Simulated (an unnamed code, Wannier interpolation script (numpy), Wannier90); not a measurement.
# Spin Hall response of free-standing square Cu monolayer, spacing 2.603 A, part 2 of 2

Wanted: a Wannier model of free-standing square Cu monolayer, spacing 2.603 A with spin–orbit coupling and its spin Hall conductivity.

unnamed code; PBE, plane waves, spinors with spin–orbit coupling; Wannier interpolation.

So far. Step 2 (Self-consistent run): The moments are lost. Step 3 (The Wannier set): The run wrote the overlaps, projections and energies for the next step.

## (4) Sums over the zone

Level of this step: Wannier interpolation of PBE plane-wave DFT on spinors with spin-orbit coupling, norm-conserving fully relativistic potentials; rigid bands, intrinsic parts; majority spin along the axis (Wannier interpolation script (numpy)).

The spin Berry curvature peaks sharply where spin–orbit coupling splits states near the Fermi energy, so the sum is repeated on finer meshes, and a temperature smooths the occupation step.

A script picks the subspace from the projections, lowers the spread by a short descent, and takes spin and orbital operators from the orthonormalised projections. Pairs of states closer than 0.02 eV are damped in the spin and orbital sums (the key broadening serves the optics alone). Meshes are rounded to multiples of the Wannier mesh, and the results are averaged over the point group, which imposes its zeros and equalities. The tops of the windows are set anew from the energies on the Wannier mesh. The cell holds 14.0 Å along the normal, vacuum included. Logs give S/cm of that cell; tables and results give the sheet's conductance, and components with a current or field along the normal have no meaning. The axis is that of the majority spin, which the programs print as a positive magnetization.

berry.in

```
seed = w
model = projections
fermi_energy = -2.24485
temperature = 300
threads = 2
electrons = 11
meshes = 65 65 1  135 135 1  200 200 1
reduce_mesh = true
outer_window = -6.81 35.68
frozen_window = -6.81 0.76
subspace_iterations = 15
spread_steps = 150
start = atomic
broadening = 0.1
bands_file = bands.tsv
path = 0 0 0  0 0.5 0  0.5 0.5 0  0 0 0
check_window = 1.5
```

Run with:

```
$ python berry.py berry.in
```

What it wrote:

```text
Wannier interpolation of Berry-phase quantities

 bands 118, functions 18, k-points 25 (5 5 1), neighbours 6
 states in the outer window: 100 to 108; frozen: 10 to 14
 subspace: Omega_I = 12.0325 A^2 after 15 iterations; least singular value of the projections 1.02e-01; spread descent 42 steps; share on the trial orbitals 0.9479
 total spread 19.1570 A^2
   n      centre (A)                     spread (A^2)
   1    0.0000    0.0000    6.9999     1.6250
   2    0.0000    0.0000    6.9999     1.6250
   3    0.0000    0.0000    7.0001     2.4481
   4    0.0000    0.0000    7.0001     2.4481
   5    0.0000    0.0000    7.0000     1.6770
   6    0.0000    0.0000    7.0000     1.6770
[...]
sums are averaged over 32 operations of the point group (16 with time reversal)
 Fermi level of the model for 11 electrons at 300 K: -2.2202 eV (+25 meV from the typed one)

 bands on the path within 1.5 eV of the Fermi level: miss against the run's own, r.m.s. 7.3 meV, largest 54 meV (676 levels)
 model ready after 2 s

 anomalous Hall conductivity at the Fermi level (S/cm)
   mesh            T = 0: yz          zx          xy    |  T: yz          zx          xy       seconds   points summed
   65   65    1          0.0         0.0         0.0  |         0.0         0.0         0.0       1.0      4225
  135  135    1          0.0         0.0         0.0  |         0.0         0.0         0.0       0.7      2625
  200  200    1          0.0         0.0         0.0  |         0.0         0.0         0.0       1.4      5775
 mesh 65 65 1: spin Hall z:xy x:yz y:zx      25.5       0.5       0.7; orbital    -104.4     -53.0    -222.5; Nernst   0.000   0.000   0.000
 mesh 135 135 1: spin Hall z:xy x:yz y:zx      25.5       0.5       0.7; orbital    -104.5     -53.1    -222.7; Nernst   0.000   0.000   0.000
 mesh 200 200 1: spin Hall z:xy x:yz y:zx      25.5       0.5       0.7; orbital    -104.6     -53.1    -222.8; Nernst   0.000   0.000   0.000
 largest part removed by the averaging on the shifted mesh 65 65 1 (noise of model and mesh): ahc 0, shc 0, ohc 0

 at the Fermi level, T = 300 K: states below 11.000, density of states 0.316 /eV a cell
[...]
plasma energies xx yy zz (eV):    3.619    3.619    0.000
[...]
spin Hall conductivity ((hbar/e) S/cm); rows current, columns field
   x         0.0        0.0        0.0
             0.0        0.0        0.5
             0.0       -0.7        0.0
   y         0.0        0.0       -0.5
             0.0        0.0        0.0
             0.7        0.0        0.0
   z         0.0       25.5        0.0
           -25.5        0.0        0.0
             0.0        0.0        0.0
 orbital (atom-centred) Hall conductivity ((hbar/e) S/cm); rows current, columns field
   x         0.0        0.0        0.0
             0.0        0.0      -53.1
             0.0      222.8        0.0
   y         0.0        0.0       53.1
             0.0        0.0        0.0
          -222.8        0.0        0.0
   z         0.0     -104.6        0.0
           104.6        0.0        0.0
             0.0        0.0        0.0
[...]
done after 6 s
```

The job ended after 5.9 s (2 threads of Arm Neoverse V2, shared host; peak memory 0.21 GiB).

Counting electrons on the dense mesh moves the Fermi energy by +25 meV from the typed one; the mesh and smearing of the self-consistent run and the miss of the model all enter. All sums of the script use the moved value.

The model follows the run's bands within 1.5 eV of the Fermi energy to 7.3 meV r.m.s. and 54 meV at worst, inside the 50 and 400 meV that were set as limits.

Wannier model against the run's bands. Electronic bands along the path, in eV, zero at the Fermi level of the self-consistent run; # counts the bands kept:

```
point     #5     #6     #7     #8     #9    #10    #11    #12
    Γ  -1.36  -1.36  -0.77  -0.77  -0.73  -0.73  -0.56  -0.56
    X  -1.12  -1.12  -0.92  -0.92  -0.63  -0.63   1.45   1.45
    M  -1.38  -1.38  -0.74  -0.74  -0.25  -0.25   6.34   6.34
    Γ  -1.36  -1.36  -0.77  -0.77  -0.73  -0.73  -0.56  -0.56
```

The same for DFT:

```
point     #5     #6     #7     #8     #9    #10    #11    #12
    Γ  -1.36  -1.36  -0.77  -0.77  -0.73  -0.73  -0.56  -0.56
    X  -1.12  -1.12  -0.92  -0.92  -0.63  -0.63   1.48   1.48
    M  -1.39  -1.39  -0.74  -0.74  -0.24  -0.24   6.05   6.05
    Γ  -1.36  -1.36  -0.77  -0.77  -0.73  -0.73  -0.56  -0.56
```

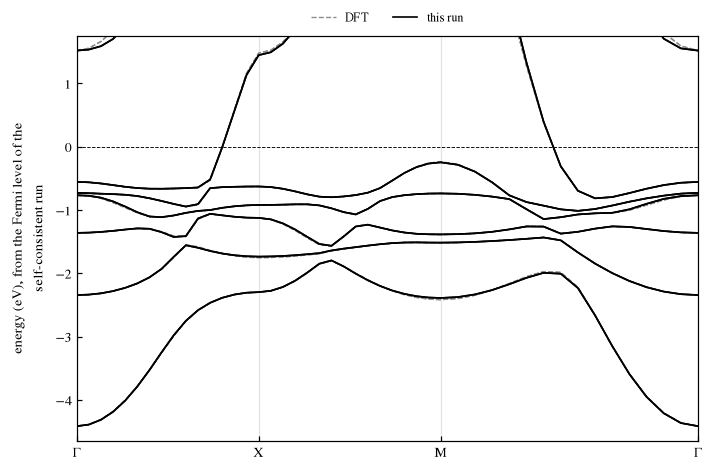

Electronic bands along the path; dashed: DFT.

On the meshes from coarse to fine the spin Hall component z:xy at 300 K reads 0.092, 0.092 and 0.092 (hbar/e) e²/h. The value is small.

T = 300 K, mesh [200, 200, 1]. Table of spin Hall conductivity, z:xy by shift of the Fermi energy, zero at the neutral filling:

```
shift of the Fermi energy (eV)  spin Hall conductivity, z:xy ((hbar/e) e²/h)
                         -1.50                                         -0.89
                         -1.25                                         0.782
                         -1.00                                          2.13
                         -0.75                                        -0.027
                         -0.50                                         0.117
                         -0.25                                         0.121
                          0.00                                        0.0920
                          0.25                                         0.071
                          0.50                                         0.056
                          0.75                                         0.046
                          1.00                                         0.037
                          1.25                                         0.031
                          1.50                                         0.026
```

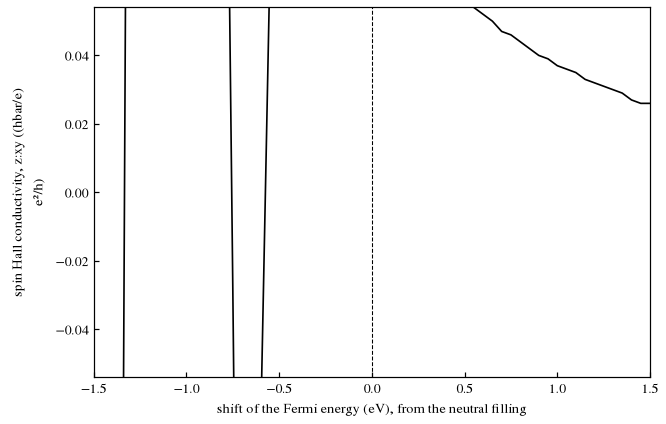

Spin Hall conductivity, z:xy against shift of the Fermi energy.

## (5) Outcome

```yaml
state: non-magnetic
spin_hall_conductivity_z_xy_spin_current_field_at_300_k: 0.092 (hbar/e) e²/h
wannier_functions: 18, miss along the path 7.3 meV r.m.s. near the Fermi energy
```

**Reading.** The spin Hall conductivity z:xy is 0.092 (hbar/e) e²/h. Only the intrinsic part is computed; wherever there are carriers, scattering adds side-jump and skew parts of either sign. The typed moments were lost or fell under 0.15 μB, so the values are those of a state taken as non-magnetic. The atoms were not relaxed.

[Logs and program files are shortened in this print: banners, set-up blocks, solver, clock and traceback lines can be left out without a mark of their own.]

[Logs are printed without paths, hosts, clocks, repeated set-up lines and the standing remarks that a program may print on its own settings, such as how far it seeks lower states.]

[Hosts, paths, dates, database ids (printed as entryN), source tags and the programs' standing remarks are cut or masked in the printed files.]

[Where a cell is said to come from a database of computed structures, the database is the Materials Project.]

[Lattice constants of own cells that a recipe calls measured were typed without a cited source.]

[This study's Quantum ESPRESSO runs used version 7.5.]
